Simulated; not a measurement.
# Bands of MoTe₂ along high-symmetry lines, by shell

A single layer of MoTe₂ with a hexagonal cell, 3.6 Å from its lowest to its highest nuclei; a = 3.467 Å in the plane. Computed with LDA (a plane-wave cutoff of 420 eV and 9 × 9 × 1 k-points). The size of the dots shows how much of each state lies on each shell, as shares of the weight projected on atoms.

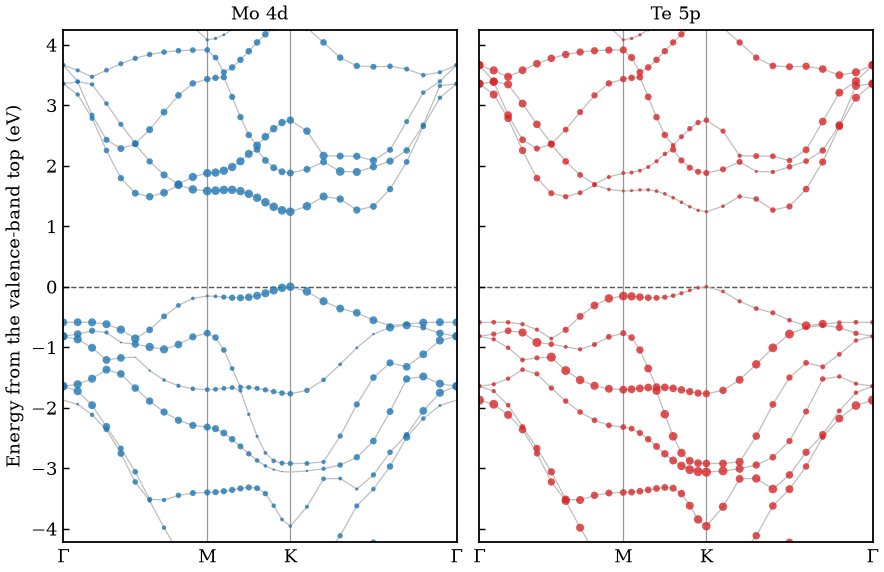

At the valence-band top, at K, 85 % of the weight lies on Mo 4d and 15 % on Te 5p. At the conduction-band bottom, at K, 87 % of the weight lies on Mo 4d and 13 % on Te 5p. Both band edges lie at K on this path. The gap is 1.24 eV and direct on this path, to within 0.01 eV. LDA as a rule gives too small a gap, so the measured one is probably larger. Spin–orbit coupling is left out.

The run (SCF and bands, LDA, Te2Mo, 3 atoms, k-mesh 9×9×1, cutoff 420 eV) took 11 s on 8 threads of Arm Neoverse V2, shared host.
